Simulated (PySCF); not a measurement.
**C4H9ClF2Si2: density, localisation and related maps**

Input

```
{"job": {"kind": "nmr", "xc": "PBE0", "basis": "pcSseg-1"}, "charge": 0, "multiplicity": 1}
F     -3.406035     0.900137     0.071467
C     -2.694414    -0.095466     0.701392
C     -2.043047    -1.004363    -0.328992
Si    -0.851638    -0.059604    -1.486959
Cl    -0.312211    -1.283182    -3.003534
C      0.743242     0.345550    -0.532913
F      0.513625     0.920590     0.688471
C      2.005822     0.153793    -0.897171
Si     3.490767     0.620217     0.173159
H     -1.952344     0.401576     1.332788
H     -3.410843    -0.636068     1.329671
H     -1.517668    -1.795135     0.208292
H     -2.828698    -1.483133    -0.916908
H     -1.468835     1.146733    -2.027847
H      2.156916    -0.301528    -1.864384
H      3.519869    -0.261283     1.342302
H      4.685976     0.419291    -0.648850
H      3.360758     2.018190     0.583600
```

Run with:

```sh
OMP_NUM_THREADS=1 python probes_run.py task.json out
```

Geometry: GFN2-xTB.

These are results of PBE0/pcSseg-1, SCF density, gas phase, non-relativistic in PySCF 2.14.0, not measurements.

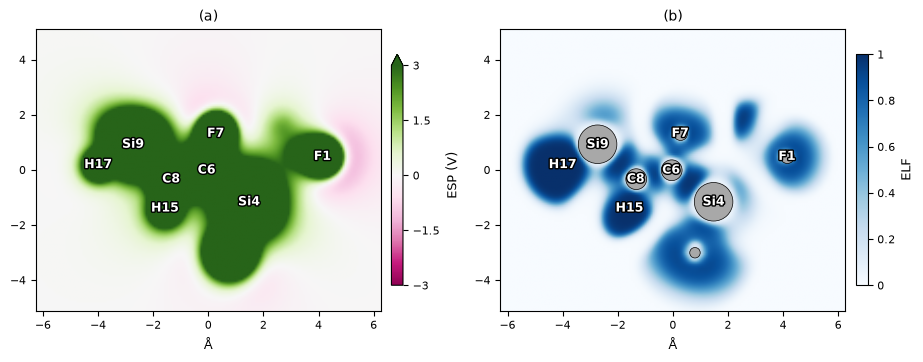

Figure 1. (a) molecular electrostatic potential; (b) ELF on the plane of atoms F7, C6 and C8. Grey discs cover the atomic cores in the ELF map.

Question: What does the map show?

Answer:
- The plane passes through F, Si, C and H nuclei.
- C–C (1.33 Å): the ELF peaks at about 0.95 between the atoms: a short, multiple covalent bond.
- C–F (1.37 Å): the ELF peaks at about 0.85 between the atoms; a shared but strongly polarised pair.
- C–Si (1.89 Å): the ELF peaks at about 0.95 between the atoms: a shared electron pair.
- C–H (1.08 Å): the ELF climbs to about 1 towards the hydrogen, as it does in any bond to H; a covalent bond by its length.
- Si–H (1.46 Å): the ELF climbs to about 1 towards the hydrogen.
- The ELF also peaks beside Cl5 and F1, away from the bonds: lone-pair regions.
- In this plane, outside the dense part of the molecule, the potential is most negative (−1.0 V) near F1.

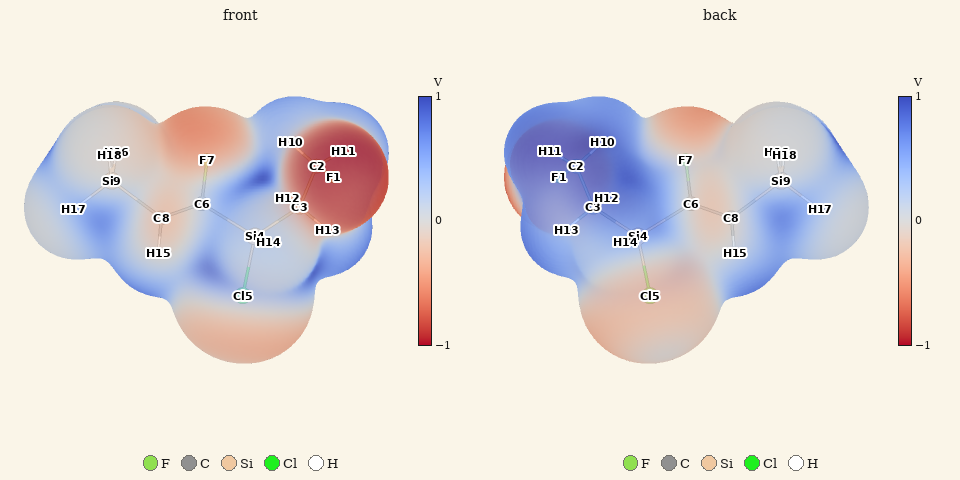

Figure 2. The electrostatic potential painted on the density surface at 0.001 e/bohr³, seen from the front and from behind; red is negative and blue positive.

Question: Describe the electrostatic potential map.

Answer: The most negative region (about −0.9 V) lies over F1, the most positive (about +0.9 V) over the C, H and Si atoms.

Question: How polar is the molecule by this calculation?

Answer: Its dipole moment is 1.52 D.

Cost: the PBE0/pcSseg-1 NMR shielding run behind this (18 atoms in its input) needed 2.4 min (wall time) on one thread of Intel Xeon at 2.5 GHz, with a peak memory of 1.1 GiB. The host was shared with other jobs, which can slow a run.
